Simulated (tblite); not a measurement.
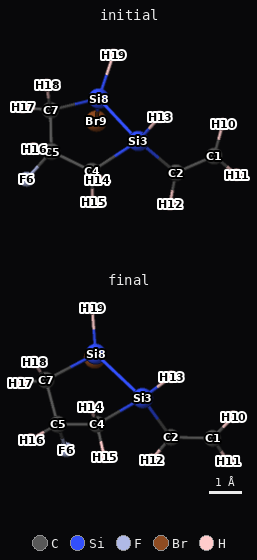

The structure of C₅H₁₀BrFSi₂ before (top) and after (bottom) a relaxation, at one scale.

Style: ball-and-stick. Shown at a tilt.

Level of theory: GFN2-xTB geometry optimisation, gas phase in tblite 0.8.0. 

Q: Describe what moved and what it gained.

A: The largest move after the best rigid fit is that of F6, 1.39 Å. By element the largest moves are F 1.39 Å, H 1.31 Å, Br 0.89 Å, C 0.57 Å, Si 0.37 Å. Among the contacts that change: Si3–C4 1.840 → 1.922 Å, C4–C5 1.442 → 1.524 Å, C5–C7 1.451 → 1.525 Å, Si3–Si8 2.254 → 2.323 Å. Bond angles that change, for instance: Si3–Si8–H19 110.6° → 125.1°, Br9–Si8–H19 111.7° → 101.1°, Si3–C2–H12 123.7° → 116.9°. Among other motions, torsion angles change about C4–C5 by about 60°, Si3–C4 by about 50°, C5–C7 by about 30°. The energy falls by 0.965 eV in 122 geometry steps. Cost: 1.5 s on 1 thread of Arm Neoverse V1, on a shared host.
